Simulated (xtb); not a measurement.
**GFN2-xTB (ALPB dmso, surface grid vtight) run of AuNH3Cl (SMILES [NH3]->[Au][Cl])**

We compute a geometry optimisation of AuNH3Cl. 

The calculation is run with xtb 6.7.1 later snapshot.

2 further runs of the same task are left out: 2 set aside as unsound or not needed.

## Step 1: The system as given

AuNH3Cl: 6 atoms, total charge 0, spin state singlet. As SMILES, `[NH3]->[Au][Cl]`. The shape was relaxed beforehand at GFN2-xTB. The run starts from this shape.

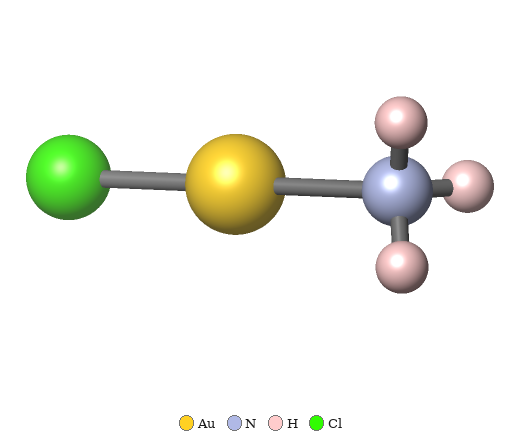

The structure, seen from a chosen angle (gold amber, nitrogen light blue, hydrogen pink, chlorine green).

## Step 2: A geometry optimisation at GFN2-xTB (ALPB dmso, surface grid vtight)

.CHRG

```
0
```

.UHF

```
0
```

input.inp

```
$gbsa
   gbsagrid=vtight
$end
```

coord

```
$coord
     -0.012623370513      0.001171630197     -2.349477593486  au
      0.008976199092     -0.001001554846      1.731348178121  n
     -0.778378190733      1.612106459657      2.399007315212  h
      1.805255366855     -0.123285732371      2.384116273350  h
     -0.989422804332     -1.493091508328      2.398119143934  h
     -0.033826097631      0.004081808429     -6.563113317132  cl
$end
```

Started as:

```console
xtb coord -I input.inp --opt --alpb dmso > run.log 2> xtb.err
```

Standard output:

```text
* xtb version 6.7.1
[...]
      * Solvation model:               ALPB
        Solvent                        dmso
[...]
        Solvent mass                       7.8130E+01 g/mol
[...]
          :  # basis functions                  27          :
[...]
          :  # electrons                        26          :
[...]
          :  Hamiltonian                  GFN2-xTB          :
[...]
          :  net charge                          0          :
          :  unpaired electrons                  0          :
[...]
   *** convergence criteria satisfied after 11 iterations ***
[...]
   *** GEOMETRY OPTIMIZATION CONVERGED AFTER 5 ITERATIONS ***
[...]
   *** convergence criteria satisfied after 3 iterations ***
[...]
         ::                     SUMMARY                     ::
         :::::::::::::::::::::::::::::::::::::::::::::::::::::
         :: total energy             -12.921227113473 Eh    ::
         :: w/o Gsasa/hb/shift       -12.909558212646 Eh    ::
         :: gradient norm              0.000023619937 Eh/a0 ::
         :: HOMO-LUMO gap              6.902551179164 eV    ::
         ::.................................................::
         :: SCC energy               -12.978418889019 Eh    ::
         :: -> isotropic ES            0.068705298733 Eh    ::
         :: -> anisotropic ES         -0.003000401926 Eh    ::
         :: -> anisotropic XC          0.002698593214 Eh    ::
         :: -> dispersion             -0.002523411366 Eh    ::
         :: -> Gsolv                  -0.035373311831 Eh    ::
         ::    -> Gelec               -0.023704411003 Eh    ::
         ::    -> Gsasa               -0.011004045854 Eh    ::
         ::    -> Ghb                 -0.007859549022 Eh    ::
         ::    -> Gshift               0.007194694049 Eh    ::
[...]
        13        2.0000           -0.3771971             -10.2641 (HOMO)
        14                         -0.1235330              -3.3615 (LUMO)
[...]
     #   Z          covCN         q      C6AA      α(0)
     1  79          1.721     0.227   276.195    31.836
     2   7          3.425    -0.381    29.837     8.113
     3   1          0.860     0.252     0.877     1.467
     4   1          0.860     0.252     0.877     1.467
     5   1          0.860     0.252     0.877     1.467
     6  17          0.876    -0.601   119.451    16.720
[...]
molecular dipole:
                 x           y           z       tot (Debye)
 q only:        0.024      -0.003       4.589
   full:        0.024      -0.003       4.641      11.797
molecular quadrupole (traceless):
[...]
          | TOTAL ENERGY              -12.921227113473 Eh   |
          | GRADIENT NORM               0.000023619937 Eh/α |
          | HOMO-LUMO GAP               6.902551179164 eV   |
           -------------------------------------------------
[...]
```

Standard error:

```text
normal termination of xtb
```

Wall time 0.038 s (1 thread of Arm Neoverse V1, shared host).

The path in brief:

```tsv
step	energy from the first frame kept (eV)
0	0.0000
1	-0.0163
2	-0.0175
3	-0.0177
4	-0.0177
```

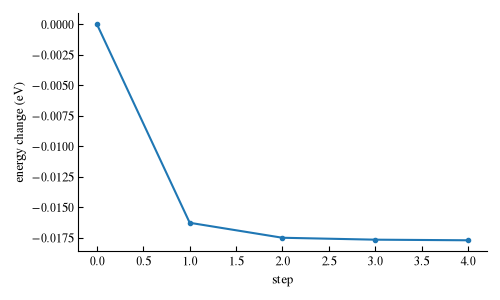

Energy along the run.

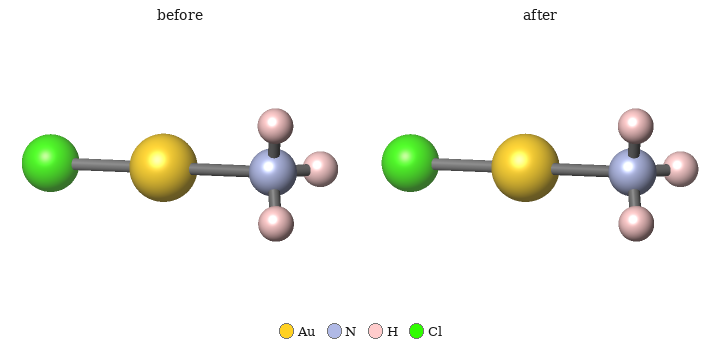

Before and after, at one scale.

After the run. Bond lengths: Au1–N2 2.113 Å, Au1–Cl6 2.272 Å, N2–H3 1.015 Å, N2–H4 1.015 Å, N2–H5 1.015 Å. Angles: N2–Au1–Cl6 180.0°, Au1–N2–H3 111.0°, Au1–N2–H4 111.0°, Au1–N2–H5 110.9°, H3–N2–H4 107.9°, H3–N2–H5 107.9°, H4–N2–H5 107.9°.

## Step 3: Outcome

Level: GFN2-xTB (ALPB dmso, surface grid vtight).

```
                      quantity         value
       total energy at the end  -12.92123 Eh
                 dipole moment       11.80 D
                   HOMO energy     -10.26 eV
                   LUMO energy      -3.36 eV
                 HOMO–LUMO gap       6.90 eV
             dispersion energy  -6.63 kJ/mol
    solvent term in the energy  -92.9 kJ/mol
mean polarisability (D4 model)    61.1 bohr³
```

In words: At the final geometry: Bond lengths: Au1–N2 2.113 Å, Au1–Cl6 2.272 Å, N2–H3 1.015 Å, N2–H4 1.015 Å, N2–H5 1.015 Å. Angles: N2–Au1–Cl6 180.0°, Au1–N2–H3 111.0°, Au1–N2–H4 111.0°, Au1–N2–H5 110.9°, H3–N2–H4 107.9°, H3–N2–H5 107.9°, H4–N2–H5 107.9°. The optimisation took 5 steps and changed the energy by -0.018 eV.
